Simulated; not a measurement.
**Molecular dynamics of C₂H₇NOSn (part 1 of 5)**

The run: molecular dynamics of C₂H₇NOSn. Method and program: RKS PBE0-D4/def2-SVP.

It belongs to a series of runs on one base structure; here: dynamics from the highest image of the converged band. Figures and captions count atoms from 1; the log counts them from 0 in places.

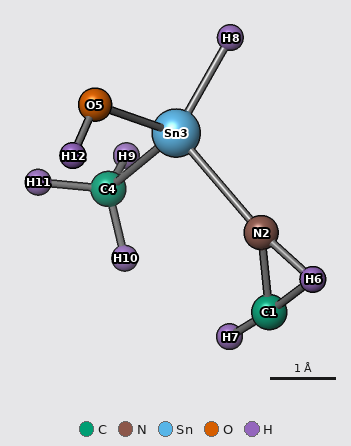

**Figure 1.** The structure as given in the input (ball-and-stick view, seen at a tilt; atoms are numbered from 1 in the order of the input). Sticks mark near contacts.

Input file
```yaml
crystal:
  periodic: [false, false, false]
  atoms:
    - { symbol: C, position_ang: [-1.409051, 1.777359, 0.688166] }
    - { symbol: "N", position_ang: [-0.636217, 0.946522, 1.342683] }
    - { symbol: Sn, position_ang: [0.419141, -0.748963, 0.585859] }
    - { symbol: C, position_ang: [-0.103824, -0.866478, -1.494459] }
    - { symbol: O, position_ang: [2.360631, -0.390073, 0.818758] }
    - { symbol: H, position_ang: [-1.149135, 1.844149, 1.942569] }
    - { symbol: H, position_ang: [-1.606229, 1.655958, -0.412855] }
    - { symbol: H, position_ang: [0.164693, -2.131492, 1.55866] }
    - { symbol: H, position_ang: [-0.68724, -1.776349, -1.689791] }
    - { symbol: H, position_ang: [-0.70219, 0.012953, -1.777407] }
    - { symbol: H, position_ang: [0.818497, -0.884348, -2.090926] }
    - { symbol: H, position_ang: [2.608025, 0.505461, 0.562845] }
basis:
  gaussian: { orbitals: def2-SVP }
hamiltonian:
  xc: pbe0
  dispersion: d4
md:
  timestep: 0.5
  n_steps: 177
  ensemble: nve
  temperature: 100.0
  initial_velocities: maxwell_boltzmann
  seed: 5370
```

Launch command:
```bash
dft run input.yaml --threads 2 --pin off --max-ram 3072MiB --backend cpu --events-out ev --progress --plain --runs-dir out
```

Log
```
Engine: dft, x86_64-unknown-linux-gnu
Functional definition: PBE0
  parameter a = 0.25
  parameter kappa = 0.804
  parameter beta = 0.06672455060314922
  exchange = (1 - a)*pbe_x(kappa = kappa, mu = beta*pi^2/3) + a*exact_x
  correlation = pbe_c(beta = beta)
1382 factors; integrals over basis functions are off by at most 3.7e-4 eV
mean field evaluation 1: about -11530.4934 eV, gradient 7.2e1 eV
mean field evaluation 2: about -11515.9756 eV, gradient 1.1e2 eV
mean field evaluation 4: about -11541.4858 eV, gradient 5.3e0 eV
mean field evaluation 8: about -11541.5990 eV, gradient 1.9e-1 eV
mean field evaluation 16: about -11541.5991 eV, gradient 5.8e-5 eV
mean field -11541.59909535 eV, -424.1459435772 hartree, gradient 5.8e-5 eV, S^2 0.000000; 0 other end points of the search recorded, 0 dependent functions left out
the calculation of the forces begins
reference -11541.59912627 eV, -424.1459447135 hartree; 28, 28 occupied and 89, 89 virtual orbitals, 1382 factors
md step     0: t =     0.00 fs  T =   100.0 K  F+E_penalty+E_count = -11541.80872325 eV  E_kin = 0.129260 eV  conserved = -11541.67946325 eV  (28 SCF iters)
these checks for a lower state are left out or cut short: starts, cluster_reference, orbital_swaps, neighbouring_geometries, increment
1382 factors; integrals over basis functions are off by at most 3.7e-4 eV
mean field -11541.59685834 eV, -424.1458613686 hartree, gradient 1.4e-5 eV, S^2 0.000000; 0 other end points of the search recorded, 0 dependent functions left out
the calculation of the forces begins
reference -11541.59688927 eV, -424.1458625053 hartree; 28, 28 occupied and 89, 89 virtual orbitals, 1382 factors
md step     1: t =     0.50 fs  T =    98.3 K  F+E_penalty+E_count = -11541.80644012 eV  E_kin = 0.127022 eV  conserved = -11541.67941816 eV  (28 SCF iters)
[... from here on the SCF iterations and repeated set-up lines of each step are left out, up to the last step ...]
md step     2: t =     1.00 fs  T =    93.5 K  F+E_penalty+E_count = -11541.80019178 eV  E_kin = 0.120879 eV  conserved = -11541.67931263 eV  (28 SCF iters)
md step     3: t =     1.50 fs  T =    87.0 K  F+E_penalty+E_count = -11541.79161280 eV  E_kin = 0.112429 eV  conserved = -11541.67918414 eV  (28 SCF iters)
md step     4: t =     2.00 fs  T =    80.2 K  F+E_penalty+E_count = -11541.78271395 eV  E_kin = 0.103642 eV  conserved = -11541.67907177 eV  (28 SCF iters)
md step     5: t =     2.50 fs  T =    74.5 K  F+E_penalty+E_count = -11541.77526361 eV  E_kin = 0.096258 eV  conserved = -11541.67900511 eV  (28 SCF iters)
md step     6: t =     3.00 fs  T =    70.6 K  F+E_penalty+E_count = -11541.77031774 eV  E_kin = 0.091321 eV  conserved = -11541.67899689 eV  (28 SCF iters)
md step     7: t =     3.50 fs  T =    68.8 K  F+E_penalty+E_count = -11541.76801149 eV  E_kin = 0.088970 eV  conserved = -11541.67904195 eV  (28 SCF iters)
md step     8: t =     4.00 fs  T =    68.5 K  F+E_penalty+E_count = -11541.76763967 eV  E_kin = 0.088520 eV  conserved = -11541.67911985 eV  (28 SCF iters)
md step     9: t =     4.50 fs  T =    68.7 K  F+E_penalty+E_count = -11541.76798502 eV  E_kin = 0.088785 eV  conserved = -11541.67920030 eV  (28 SCF iters)
md step    10: t =     5.00 fs  T =    68.5 K  F+E_penalty+E_count = -11541.76779918 eV  E_kin = 0.088547 eV  conserved = -11541.67925192 eV  (28 SCF iters)
md step    11: t =     5.50 fs  T =    67.3 K  F+E_penalty+E_count = -11541.76629979 eV  E_kin = 0.087049 eV  conserved = -11541.67925075 eV  (28 SCF iters)
md step    12: t =     6.00 fs  T =    65.3 K  F+E_penalty+E_count = -11541.76354169 eV  E_kin = 0.084353 eV  conserved = -11541.67918830 eV  (28 SCF iters)
md step    13: t =     6.50 fs  T =    63.0 K  F+E_penalty+E_count = -11541.76054281 eV  E_kin = 0.081468 eV  conserved = -11541.67907497 eV  (28 SCF iters)
md step    14: t =     7.00 fs  T =    62.0 K  F+E_penalty+E_count = -11541.75911413 eV  E_kin = 0.080177 eV  conserved = -11541.67893730 eV  (28 SCF iters)
md step    15: t =     7.50 fs  T =    63.9 K  F+E_penalty+E_count = -11541.76143957 eV  E_kin = 0.082631 eV  conserved = -11541.67880905 eV  (28 SCF iters)
md step    16: t =     8.00 fs  T =    70.3 K  F+E_penalty+E_count = -11541.76955315 eV  E_kin = 0.090836 eV  conserved = -11541.67871704 eV  (27 SCF iters)
md step    17: t =     8.50 fs  T =    82.2 K  F+E_penalty+E_count = -11541.78493253 eV  E_kin = 0.106265 eV  conserved = -11541.67866763 eV  (28 SCF iters)
md step    18: t =     9.00 fs  T =   100.4 K  F+E_penalty+E_count = -11541.80841305 eV  E_kin = 0.129772 eV  conserved = -11541.67864144 eV  (34 SCF iters)
md step    19: t =     9.50 fs  T =   125.2 K  F+E_penalty+E_count = -11541.84049874 eV  E_kin = 0.161898 eV  conserved = -11541.67860107 eV  (29 SCF iters)
md step    20: t =    10.00 fs  T =   157.4 K  F+E_penalty+E_count = -11541.88195305 eV  E_kin = 0.203444 eV  conserved = -11541.67850951 eV  (34 SCF iters)
md step    21: t =    10.50 fs  T =   198.1 K  F+E_penalty+E_count = -11541.93439594 eV  E_kin = 0.256046 eV  conserved = -11541.67834998 eV  (34 SCF iters)
md step    22: t =    11.00 fs  T =   249.5 K  F+E_penalty+E_count = -11542.00060286 eV  E_kin = 0.322461 eV  conserved = -11541.67814170 eV  (34 SCF iters)
md step    23: t =    11.50 fs  T =   314.3 K  F+E_penalty+E_count = -11542.08426773 eV  E_kin = 0.406319 eV  conserved = -11541.67794878 eV  (34 SCF iters)
md step    24: t =    12.00 fs  T =   395.5 K  F+E_penalty+E_count = -11542.18912736 eV  E_kin = 0.511287 eV  conserved = -11541.67784013 eV  (34 SCF iters, 3 dispersion substeps)
md step    25: t =    12.50 fs  T =   495.0 K  F+E_penalty+E_count = -11542.31776400 eV  E_kin = 0.639863 eV  conserved = -11541.67790145 eV  (33 SCF iters, 3 dispersion substeps)
md step    26: t =    13.00 fs  T =   613.0 K  F+E_penalty+E_count = -11542.47059020 eV  E_kin = 0.792396 eV  conserved = -11541.67819413 eV  (33 SCF iters, 3 dispersion substeps)
md step    27: t =    13.50 fs  T =   747.4 K  F+E_penalty+E_count = -11542.64482832 eV  E_kin = 0.966074 eV  conserved = -11541.67875433 eV  (32 SCF iters, 3 dispersion substeps)
md step    28: t =    14.00 fs  T =   892.8 K  F+E_penalty+E_count = -11542.83369852 eV  E_kin = 1.154095 eV  conserved = -11541.67960303 eV  (33 SCF iters, 3 dispersion substeps)
md step    29: t =    14.50 fs  T =  1040.8 K  F+E_penalty+E_count = -11543.02602003 eV  E_kin = 1.345277 eV  conserved = -11541.68074265 eV  (33 SCF iters, 3 dispersion substeps)
md step    30: t =    15.00 fs  T =  1179.2 K  F+E_penalty+E_count = -11543.20636765 eV  E_kin = 1.524273 eV  conserved = -11541.68209440 eV  (33 SCF iters, 3 dispersion substeps)
md step    31: t =    15.50 fs  T =  1294.4 K  F+E_penalty+E_count = -11543.35657338 eV  E_kin = 1.673147 eV  conserved = -11541.68342676 eV  (33 SCF iters, 3 dispersion substeps)
md step    32: t =    16.00 fs  T =  1373.1 K  F+E_penalty+E_count = -11543.45927057 eV  E_kin = 1.774863 eV  conserved = -11541.68440778 eV  (33 SCF iters, 3 dispersion substeps)
md step    33: t =    16.50 fs  T =  1406.3 K  F+E_penalty+E_count = -11543.50256380 eV  E_kin = 1.817781 eV  conserved = -11541.68478317 eV  (32 SCF iters, 3 dispersion substeps)
md step    34: t =    17.00 fs  T =  1391.7 K  F+E_penalty+E_count = -11543.48342770 eV  E_kin = 1.798916 eV  conserved = -11541.68451181 eV  (32 SCF iters, 3 dispersion substeps)
md step    35: t =    17.50 fs  T =  1334.0 K  F+E_penalty+E_count = -11543.40808294 eV  E_kin = 1.724331 eV  conserved = -11541.68375240 eV  (32 SCF iters, 3 dispersion substeps)
md step    36: t =    18.00 fs  T =  1243.1 K  F+E_penalty+E_count = -11543.28958445 eV  E_kin = 1.606829 eV  conserved = -11541.68275499 eV  (32 SCF iters, 3 dispersion substeps)
md step    37: t =    18.50 fs  T =  1131.4 K  F+E_penalty+E_count = -11543.14415737 eV  E_kin = 1.462407 eV  conserved = -11541.68175018 eV  (29 SCF iters, 3 dispersion substeps)
md step    38: t =    19.00 fs  T =  1011.1 K  F+E_penalty+E_count = -11542.98782591 eV  E_kin = 1.306937 eV  conserved = -11541.68088928 eV  (32 SCF iters, 3 dispersion substeps)
md step    39: t =    19.50 fs  T =   892.8 K  F+E_penalty+E_count = -11542.83420504 eV  E_kin = 1.153974 eV  conserved = -11541.68023151 eV  (33 SCF iters, 3 dispersion substeps)
md step    40: t =    20.00 fs  T =   784.4 K  F+E_penalty+E_count = -11542.69363208 eV  E_kin = 1.013863 eV  conserved = -11541.67976880 eV  (33 SCF iters, 3 dispersion substeps)
md step    41: t =    20.50 fs  T =   691.5 K  F+E_penalty+E_count = -11542.57328399 eV  E_kin = 0.893812 eV  conserved = -11541.67947203 eV  (33 SCF iters, 3 dispersion substeps)
md step    42: t =    21.00 fs  T =   617.5 K  F+E_penalty+E_count = -11542.47757996 eV  E_kin = 0.798230 eV  conserved = -11541.67934949 eV  (34 SCF iters, 3 dispersion substeps)
md step    43: t =    21.50 fs  T =   563.6 K  F+E_penalty+E_count = -11542.40801866 eV  E_kin = 0.728519 eV  conserved = -11541.67949963 eV  (34 SCF iters, 3 dispersion substeps)
md step    44: t =    22.00 fs  T =   527.3 K  F+E_penalty+E_count = -11542.36175939 eV  E_kin = 0.681640 eV  conserved = -11541.68011910 eV  (32 SCF iters, 3 dispersion substeps)
md step    45: t =    22.50 fs  T =   500.9 K  F+E_penalty+E_count = -11542.32893517 eV  E_kin = 0.647514 eV  conserved = -11541.68142155 eV  (34 SCF iters, 3 dispersion substeps)
md step    46: t =    23.00 fs  T =   469.5 K  F+E_penalty+E_count = -11542.29018739 eV  E_kin = 0.606821 eV  conserved = -11541.68336618 eV  (34 SCF iters, 3 dispersion substeps)
md step    47: t =    23.50 fs  T =   412.8 K  F+E_penalty+E_count = -11542.21876126 eV  E_kin = 0.533620 eV  conserved = -11541.68514141 eV  (34 SCF iters, 3 dispersion substeps)
md step    48: t =    24.00 fs  T =   317.0 K  F+E_penalty+E_count = -11542.09452721 eV  E_kin = 0.409746 eV  conserved = -11541.68478135 eV  (33 SCF iters, 3 dispersion substeps)
md step    49: t =    24.50 fs  T =   195.6 K  F+E_penalty+E_count = -11541.93320555 eV  E_kin = 0.252817 eV  conserved = -11541.68038867 eV  (34 SCF iters, 3 dispersion substeps)
md step    50: t =    25.00 fs  T =   104.6 K  F+E_penalty+E_count = -11541.80908593 eV  E_kin = 0.135153 eV  conserved = -11541.67393267 eV  (34 SCF iters, 3 dispersion substeps)
md step    51: t =    25.50 fs  T =   114.2 K  F+E_penalty+E_count = -11541.81960208 eV  E_kin = 0.147575 eV  conserved = -11541.67202717 eV  (34 SCF iters, 3 dispersion substeps)
md step    52: t =    26.00 fs  T =   243.3 K  F+E_penalty+E_count = -11541.99188069 eV  E_kin = 0.314510 eV  conserved = -11541.67737031 eV  (34 SCF iters, 3 dispersion substeps)
md step    53: t =    26.50 fs  T =   435.6 K  F+E_penalty+E_count = -11542.24730052 eV  E_kin = 0.563063 eV  conserved = -11541.68423743 eV  (32 SCF iters, 3 dispersion substeps)
md step    54: t =    27.00 fs  T =   613.1 K  F+E_penalty+E_count = -11542.47972731 eV  E_kin = 0.792503 eV  conserved = -11541.68722461 eV  (32 SCF iters, 3 dispersion substeps)
md step    55: t =    27.50 fs  T =   734.1 K  F+E_penalty+E_count = -11542.63528392 eV  E_kin = 0.948837 eV  conserved = -11541.68644664 eV  (30 SCF iters, 3 dispersion substeps)
md step    56: t =    28.00 fs  T =   799.2 K  F+E_penalty+E_count = -11542.71732693 eV  E_kin = 1.033045 eV  conserved = -11541.68428236 eV  (32 SCF iters, 3 dispersion substeps)
md step    57: t =    28.50 fs  T =   829.1 K  F+E_penalty+E_count = -11542.75398675 eV  E_kin = 1.071636 eV  conserved = -11541.68235051 eV  (32 SCF iters, 3 dispersion substeps)
md step    58: t =    29.00 fs  T =   844.7 K  F+E_penalty+E_count = -11542.77298525 eV  E_kin = 1.091841 eV  conserved = -11541.68114397 eV  (32 SCF iters, 3 dispersion substeps)
md step    59: t =    29.50 fs  T =   860.2 K  F+E_penalty+E_count = -11542.79253041 eV  E_kin = 1.111946 eV  conserved = -11541.68058451 eV  (32 SCF iters, 3 dispersion substeps)
md step    60: t =    30.00 fs  T =   882.7 K  F+E_penalty+E_count = -11542.82141236 eV  E_kin = 1.140964 eV  conserved = -11541.68044855 eV  (32 SCF iters, 3 dispersion substeps)
md step    61: t =    30.50 fs  T =   914.0 K  F+E_penalty+E_count = -11542.86194385 eV  E_kin = 1.181404 eV  conserved = -11541.68053981 eV  (32 SCF iters, 3 dispersion substeps)
md step    62: t =    31.00 fs  T =   953.2 K  F+E_penalty+E_count = -11542.91285527 eV  E_kin = 1.232127 eV  conserved = -11541.68072818 eV  (33 SCF iters, 3 dispersion substeps)
md step    63: t =    31.50 fs  T =   998.3 K  F+E_penalty+E_count = -11542.97131735 eV  E_kin = 1.290369 eV  conserved = -11541.68094879 eV  (32 SCF iters, 3 dispersion substeps)
md step    64: t =    32.00 fs  T =  1046.6 K  F+E_penalty+E_count = -11543.03399548 eV  E_kin = 1.352806 eV  conserved = -11541.68118964 eV  (32 SCF iters, 3 dispersion substeps)
md step    65: t =    32.50 fs  T =  1095.3 K  F+E_penalty+E_count = -11543.09725140 eV  E_kin = 1.415771 eV  conserved = -11541.68148021 eV  (33 SCF iters, 3 dispersion substeps)
md step    66: t =    33.00 fs  T =  1140.9 K  F+E_penalty+E_count = -11543.15665018 eV  E_kin = 1.474768 eV  conserved = -11541.68188254 eV  (32 SCF iters, 3 dispersion substeps)
md step    67: t =    33.50 fs  T =  1178.6 K  F+E_penalty+E_count = -11543.20593888 eV  E_kin = 1.523461 eV  conserved = -11541.68247761 eV  (32 SCF iters, 3 dispersion substeps)
md step    68: t =    34.00 fs  T =  1201.0 K  F+E_penalty+E_count = -11543.23574331 eV  E_kin = 1.552414 eV  conserved = -11541.68332978 eV  (32 SCF iters, 3 dispersion substeps)
md step    69: t =    34.50 fs  T =  1197.7 K  F+E_penalty+E_count = -11543.23260064 eV  E_kin = 1.548210 eV  conserved = -11541.68439084 eV  (32 SCF iters, 3 dispersion substeps)
md step    70: t =    35.00 fs  T =  1156.2 K  F+E_penalty+E_count = -11543.17982469 eV  E_kin = 1.494488 eV  conserved = -11541.68533709 eV  (33 SCF iters, 3 dispersion substeps)
md step    71: t =    35.50 fs  T =  1065.4 K  F+E_penalty+E_count = -11543.06256968 eV  E_kin = 1.377105 eV  conserved = -11541.68546430 eV  (32 SCF iters, 3 dispersion substeps)
md step    72: t =    36.00 fs  T =   924.0 K  F+E_penalty+E_count = -11542.87835248 eV  E_kin = 1.194385 eV  conserved = -11541.68396746 eV  (32 SCF iters, 3 dispersion substeps)
md step    73: t =    36.50 fs  T =   748.7 K  F+E_penalty+E_count = -11542.64855370 eV  E_kin = 0.967746 eV  conserved = -11541.68080760 eV  (33 SCF iters, 3 dispersion substeps)
md step    74: t =    37.00 fs  T =   573.2 K  F+E_penalty+E_count = -11542.41838621 eV  E_kin = 0.740931 eV  conserved = -11541.67745497 eV  (29 SCF iters, 3 dispersion substeps)
md step    75: t =    37.50 fs  T =   433.1 K  F+E_penalty+E_count = -11542.23580540 eV  E_kin = 0.559837 eV  conserved = -11541.67596880 eV  (33 SCF iters, 3 dispersion substeps)
md step    76: t =    38.00 fs  T =   344.8 K  F+E_penalty+E_count = -11542.12258165 eV  E_kin = 0.445699 eV  conserved = -11541.67688229 eV  (32 SCF iters, 3 dispersion substeps)
md step    77: t =    38.50 fs  T =   299.3 K  F+E_penalty+E_count = -11542.06568989 eV  E_kin = 0.386859 eV  conserved = -11541.67883110 eV  (33 SCF iters, 3 dispersion substeps)
md step    78: t =    39.00 fs  T =   274.5 K  F+E_penalty+E_count = -11542.03506687 eV  E_kin = 0.354768 eV  conserved = -11541.68029910 eV  (34 SCF iters, 3 dispersion substeps)
md step    79: t =    39.50 fs  T =   251.5 K  F+E_penalty+E_count = -11542.00582615 eV  E_kin = 0.325030 eV  conserved = -11541.68079636 eV  (34 SCF iters, 3 dispersion substeps)
md step    80: t =    40.00 fs  T =   221.7 K  F+E_penalty+E_count = -11541.96718404 eV  E_kin = 0.286604 eV  conserved = -11541.68058038 eV  (34 SCF iters, 3 dispersion substeps)
md step    81: t =    40.50 fs  T =   185.6 K  F+E_penalty+E_count = -11541.91989496 eV  E_kin = 0.239845 eV  conserved = -11541.68004958 eV  (34 SCF iters, 3 dispersion substeps)
md step    82: t =    41.00 fs  T =   147.9 K  F+E_penalty+E_count = -11541.87057748 eV  E_kin = 0.191113 eV  conserved = -11541.67946470 eV  (35 SCF iters, 3 dispersion substeps)
md step    83: t =    41.50 fs  T =   115.0 K  F+E_penalty+E_count = -11541.82756114 eV  E_kin = 0.148629 eV  conserved = -11541.67893245 eV  (35 SCF iters, 3 dispersion substeps)
md step    84: t =    42.00 fs  T =    93.2 K  F+E_penalty+E_count = -11541.79893298 eV  E_kin = 0.120462 eV  conserved = -11541.67847057 eV  (35 SCF iters, 3 dispersion substeps)
md step    85: t =    42.50 fs  T =    88.1 K  F+E_penalty+E_count = -11541.79197139 eV  E_kin = 0.113901 eV  conserved = -11541.67807036 eV  (28 SCF iters, 3 dispersion substeps)
md step    86: t =    43.00 fs  T =   104.7 K  F+E_penalty+E_count = -11541.81307225 eV  E_kin = 0.135333 eV  conserved = -11541.67773974 eV  (27 SCF iters, 3 dispersion substeps)
md step    87: t =    43.50 fs  T =   147.0 K  F+E_penalty+E_count = -11541.86751906 eV  E_kin = 0.189990 eV  conserved = -11541.67752893 eV  (34 SCF iters, 3 dispersion substeps)
md step    88: t =    44.00 fs  T =   217.5 K  F+E_penalty+E_count = -11541.95869486 eV  E_kin = 0.281151 eV  conserved = -11541.67754370 eV  (34 SCF iters, 3 dispersion substeps)
md step    89: t =    44.50 fs  T =   316.1 K  F+E_penalty+E_count = -11542.08654767 eV  E_kin = 0.408607 eV  conserved = -11541.67794075 eV  (34 SCF iters, 3 dispersion substeps)
md step    90: t =    45.00 fs  T =   438.3 K  F+E_penalty+E_count = -11542.24543528 eV  E_kin = 0.566563 eV  conserved = -11541.67887245 eV  (34 SCF iters, 3 dispersion substeps)
md step    91: t =    45.50 fs  T =   574.0 K  F+E_penalty+E_count = -11542.42227232 eV  E_kin = 0.741959 eV  conserved = -11541.68031308 eV  (32 SCF iters, 3 dispersion substeps)
md step    92: t =    46.00 fs  T =   708.5 K  F+E_penalty+E_count = -11542.59754062 eV  E_kin = 0.915789 eV  conserved = -11541.68175185 eV  (29 SCF iters, 3 dispersion substeps)
md step    93: t =    46.50 fs  T =   828.6 K  F+E_penalty+E_count = -11542.75317902 eV  E_kin = 1.071109 eV  conserved = -11541.68206957 eV  (33 SCF iters, 3 dispersion substeps)
md step    94: t =    47.00 fs  T =   934.1 K  F+E_penalty+E_count = -11542.88781006 eV  E_kin = 1.207368 eV  conserved = -11541.68044164 eV  (33 SCF iters, 3 dispersion substeps)
md step    95: t =    47.50 fs  T =  1042.3 K  F+E_penalty+E_count = -11543.02556250 eV  E_kin = 1.347257 eV  conserved = -11541.67830535 eV  (33 SCF iters, 3 dispersion substeps)
md step    96: t =    48.00 fs  T =  1172.3 K  F+E_penalty+E_count = -11543.19438127 eV  E_kin = 1.515343 eV  conserved = -11541.67903866 eV  (33 SCF iters, 3 dispersion substeps)
md step    97: t =    48.50 fs  T =  1314.8 K  F+E_penalty+E_count = -11543.38284593 eV  E_kin = 1.699525 eV  conserved = -11541.68332048 eV  (32 SCF iters, 3 dispersion substeps)
md step    98: t =    49.00 fs  T =  1428.0 K  F+E_penalty+E_count = -11543.53342983 eV  E_kin = 1.845869 eV  conserved = -11541.68756118 eV  (33 SCF iters, 3 dispersion substeps)
md step    99: t =    49.50 fs  T =  1470.0 K  F+E_penalty+E_count = -11543.58894153 eV  E_kin = 1.900170 eV  conserved = -11541.68877161 eV  (33 SCF iters, 3 dispersion substeps)
md step   100: t =    50.00 fs  T =  1427.6 K  F+E_penalty+E_count = -11543.53257218 eV  E_kin = 1.845320 eV  conserved = -11541.68725222 eV  (32 SCF iters, 3 dispersion substeps)
md step   101: t =    50.50 fs  T =  1315.9 K  F+E_penalty+E_count = -11543.38563555 eV  E_kin = 1.700919 eV  conserved = -11541.68471697 eV  (32 SCF iters, 3 dispersion substeps)
```

Cost: the PBE0-D4/def2-SVP dynamics run behind this (12 atoms in its input) took 8.5 min of wall time on 2 threads of AMD EPYC 7R13 (Zen 3), with a peak memory of 0.32 GiB. The host was shared, so the time is rough. The program was a development build.
